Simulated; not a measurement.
# Work function of Hf₂C(OH)₂ MXene under honeycomb SiS

Hf₂C(OH)₂ MXene under honeycomb SiS between vacuum on both sides (PBE-D3(BJ), 18 × 18 k-points in the plane). The curve is the electrostatic potential energy of an electron, averaged over planes parallel to the surface; zero is the Fermi level.

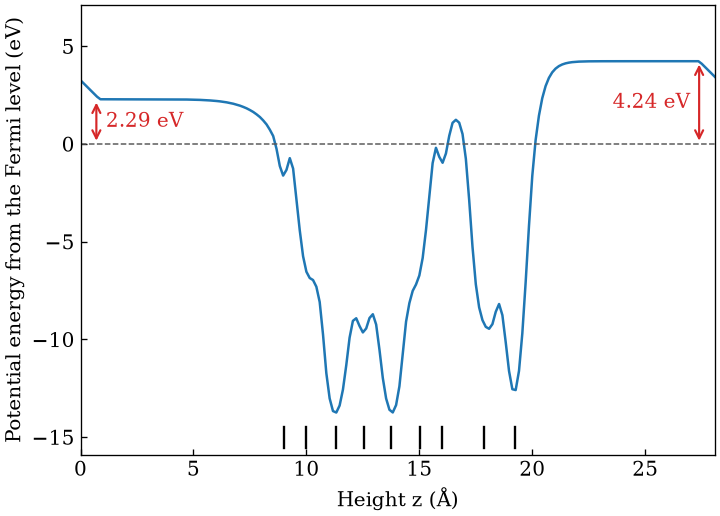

Away from the layers the potential is flat, and its height above the Fermi level is the work function: 4.24 eV on the upper face and 2.29 eV on the lower one. The difference of 1.95 eV is the step that the slab's dipole makes between its two sides. The kink at the cell's edge is the counter-step of the dipole correction. The ticks at the foot mark the nine atomic layers, 10.2 Å from the first to the last. Near the atoms the curve depends on how their cores are smoothed; only its flat parts count here. Both sheets share one cell in the plane, so at least one of them is strained.

Values given without a source come from calculations.

Cost of the run (SCF, bands and DOS, PBE-D3(BJ), Hf2SiH2CSO2, 9 atoms, k-mesh 18×18×1, cutoff 420 eV): 29 s of wall time on 4 threads of Intel Xeon 6975P-C (Granite Rapids), shared host.
